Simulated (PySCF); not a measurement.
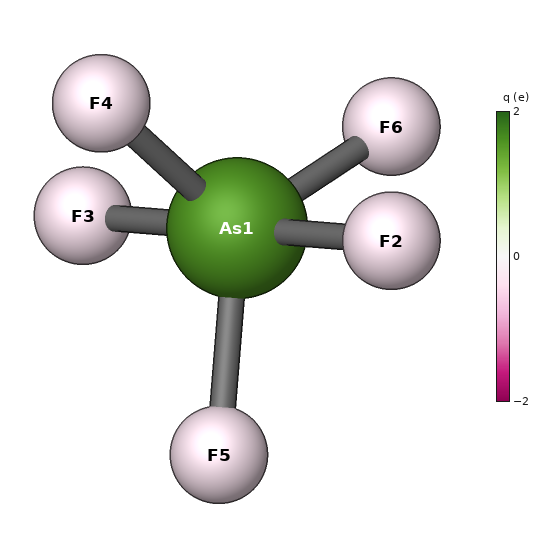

Atoms are coloured by their Mulliken charges. Computed geometry: PBE0/def2-SVP optimisation. Method: RKS-based PBE0, As def2-SVP, F def2-SVP; non-relativistic; density fitting (PySCF 2.14.0).

Give the Mulliken charges atom by atom.

| atom | value (e) |
| --- | --- |
| As1 | 1.56 |
| F2 | −0.32 |
| F3 | −0.32 |
| F4 | −0.31 |
| F5 | −0.31 |
| F6 | −0.31 |

Mulliken values depend strongly on the basis set and can even reverse the polarity of a bond.

The PySCF run behind this (6 atoms in its input) needed 23 s on 4 threads (processor not recorded).
